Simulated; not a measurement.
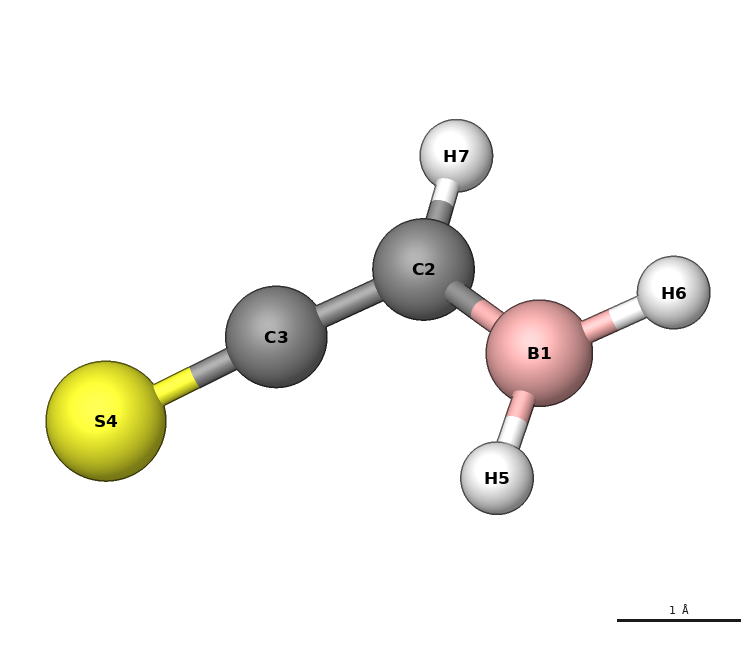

Computed geometry: PBE-D4/def2-SVP optimisation. No frequency run is at hand to confirm it as a minimum.

Estimate the angles C2–B1–H5, C2–B1–H6, H5–B1–H6, B1–C2–C3, B1–C2–H7, C3–C2–H7, C2–C3–S4.

```tsv
angle	degrees
C2–B1–H5	120.2
C2–B1–H6	118.9
H5–B1–H6	120.9
B1–C2–C3	118.5
B1–C2–H7	123.0
C3–C2–H7	118.6
C2–C3–S4	177.7
```

The run behind this (7 atoms in its input) took 12 s of wall time on 2 threads of Arm Neoverse V2. The host was shared with other jobs. The program was a development build.
